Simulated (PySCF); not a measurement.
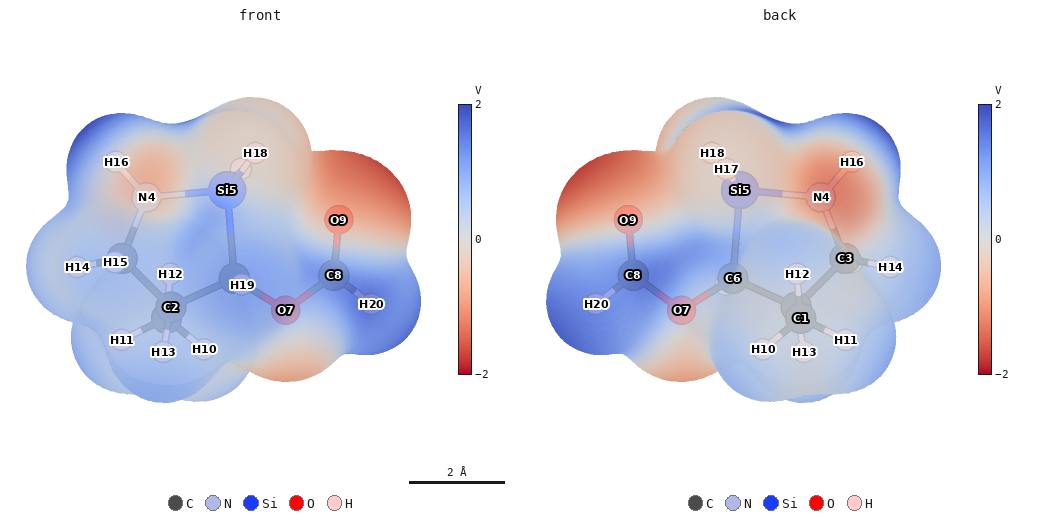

Figure 1: C5H11NO2Si. The electrostatic potential painted on the density surface at 0.004 e/bohr³, seen from the front and from behind; red is negative and blue positive.

Geometry: GFN2-xTB.

The calculation used PBE0/pcSseg-1, SCF density, gas phase, non-relativistic (PySCF).

Input file:

```
{"job": {"kind": "nmr", "xc": "PBE0", "basis": "pcSseg-1"}, "charge": 0, "multiplicity": 1}
C     -1.444858    -0.851761    -0.878924
C     -0.962643    -0.496196     0.523040
C     -1.394522     0.924182     0.905086
N     -0.499029     1.830071     0.221114
Si     1.082532     1.235540    -0.129374
C      0.561547    -0.464778     0.592763
O      1.144460    -1.611287    -0.046173
C      2.291251    -1.410856    -0.618149
O      2.890137    -0.367645    -0.684268
H     -1.053791    -1.821298    -1.179023
H     -2.531800    -0.894844    -0.902912
H     -1.108138    -0.101351    -1.589888
H     -1.376336    -1.219538     1.233567
H     -2.428257     1.106827     0.594605
H     -1.342080     1.048931     1.997099
H     -0.768201     2.796846     0.263597
H      1.244447     1.351461    -1.575565
H      2.146081     1.824274     0.679861
H      0.869415    -0.519563     1.643589
H      2.674636    -2.348338    -1.053080
```

Launched as:

```sh
OMP_NUM_THREADS=1 python probes_run.py task.json out
```

Question: Where is the surface potential most negative and most positive?

Answer: The most negative region (about −1.7 V) lies over O9, the most positive (about +1.9 V) over Si5 and H16. O9 is a likely acceptor of a hydrogen bond.

Time and hardware: the PBE0/pcSseg-1 NMR shielding run behind this (20 atoms in its input) took 45 s (wall time) on one thread of Arm Neoverse V2, with a peak memory of 1 GiB. The host was shared with other jobs.
